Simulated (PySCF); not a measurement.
## Run report: SnH$_{3}$ (charge −1), single-point calculation

- system: SnH$_{3}$, charge −1
- method: RKS-based PBE0, Sn def2-TZVPD with ECP28, H def2-TZVPD; non-relativistic Hamiltonian with a scalar-relativistic core potential; density fitting (PySCF 2.14.0)

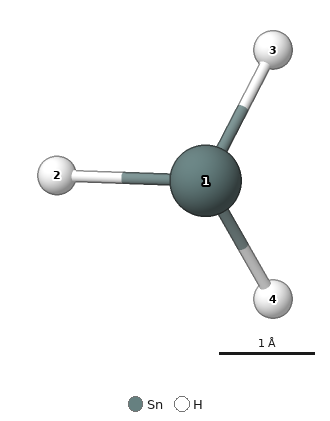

Figure 1. The structure as given in the input (ball-and-stick view, seen on its broad side; atoms are numbered from 1 in the order of the input). Sticks mark near contacts. Bond lengths as drawn: H–Sn 1.72 Å.

The input
```python
from pyscf import gto, scf, dft
mol = gto.M(atom='''
Sn     0.000000     0.000000     0.000000
H      1.518700     0.000000     0.807500
H     -0.759300     1.315200     0.807500
H     -0.759300    -1.315200     0.807500''',
    basis={'Sn': 'def2-TZVPD', 'H': 'def2-TZVPD'},
    ecp={'Sn': 'def2-TZVPD'},
    charge=-1, spin=0)
mf = dft.RKS(mol, xc='PBE0')
mf.grids.atom_grid = (50, 194)
aux = {'Sn': 'def2-universal-JKFIT', 'H': 'def2-universal-JKFIT'}
mf = mf.density_fit(auxbasis=aux)
mf.conv_tol = 1e-08
mf.diis_space = 10
mf.max_cycle = 60
mf.init_guess = 'minao'
mf.verbose = 4
mf.kernel()
```

The script is an equivalent of the set-up of the self-consistent field. The run itself was carried out by a driver, which started from the orbitals of the step before it where there was one and computed the further properties.

Command:
```bash
OMP_NUM_THREADS=2 python axn.py task.json out
```

Output
```
init E= -178.954534519965
  HOMO = -0.703912901260517  LUMO = -0.414000378946822  gap/eV = 7.88892
cycle= 1 E= -214.660141695311  delta_E= -35.7  |g|= 2.66  |ddm|= 30.9
  HOMO = 0.199908118713397  LUMO = 0.206127968679953  gap/eV = 0.16925
cycle= 2 E= -211.524371029161  delta_E= 3.14  |g|= 5.48  |ddm|= 27.3
  HOMO = 0.0172053046103375  LUMO = 0.136602830451053  gap/eV = 3.24897
cycle= 3 E= -216.080076747878  delta_E= -4.56  |g|= 0.373  |ddm|= 26.3
  HOMO = 0.0311565930042574  LUMO = 0.159609798013966  gap/eV = 3.49539
cycle= 4 E= -216.096776334506  delta_E= -0.0167  |g|= 0.128  |ddm|= 0.445
  HOMO = 0.00705061994786149  LUMO = 0.153359216172806  gap/eV = 3.98126
cycle= 5 E= -216.100564926939  delta_E= -0.00379  |g|= 0.0228  |ddm|= 0.307
  HOMO = 0.0026543378950965  LUMO = 0.151104870282297  gap/eV = 4.03954
cycle= 6 E= -216.100685110601  delta_E= -0.00012  |g|= 0.00537  |ddm|= 0.0605
  HOMO = 0.00390675127118811  LUMO = 0.151687741376656  gap/eV = 4.02133
cycle= 7 E= -216.100695603087  delta_E= -1.05e-05  |g|= 0.000524  |ddm|= 0.00996
  HOMO = 0.00402482526520043  LUMO = 0.151750363149868  gap/eV = 4.01982
cycle= 8 E= -216.100695672046  delta_E= -6.9e-08  |g|= 0.000134  |ddm|= 0.00168
  HOMO = 0.0040578640581499  LUMO = 0.151766210316714  gap/eV = 4.01935
cycle= 9 E= -216.10069567868  delta_E= -6.63e-09  |g|= 1.27e-05  |ddm|= 0.000454
  HOMO = 0.00405590477945239  LUMO = 0.151766397741369  gap/eV = 4.01941
```

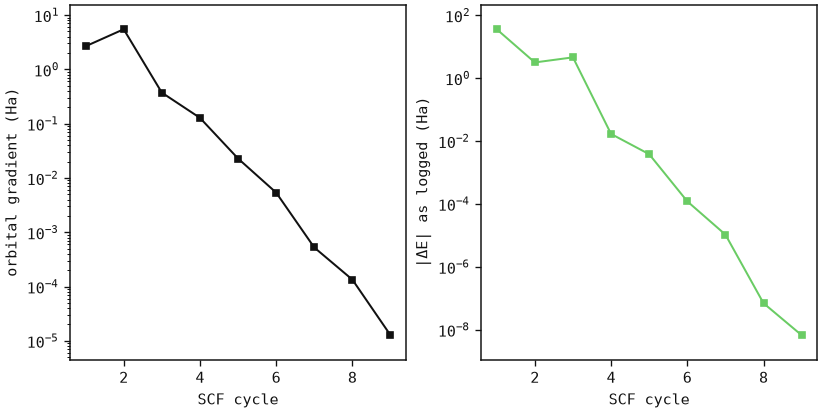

Figure 2. Convergence of the self-consistent field: orbital gradient and size of the energy change against the SCF cycle. The residual comes down, with one marked jump up, by a factor of about 2, at step 2.

```
Extra cycle  E= -216.100695678795  delta_E= -1.15e-10  |g|= 7.16e-06  |ddm|= 0.000108
converged SCF energy = -216.100695678795
```

Key numbers

```tsv
quantity	value
outcome	converged
SCF energy	−216.100696 hartree
hardware	2 threads of Arm Neoverse V1, 24 GiB of memory available, shared host
wall time	2.1 s (CPU time 3.6 s)
peak memory	0.32 GiB
```
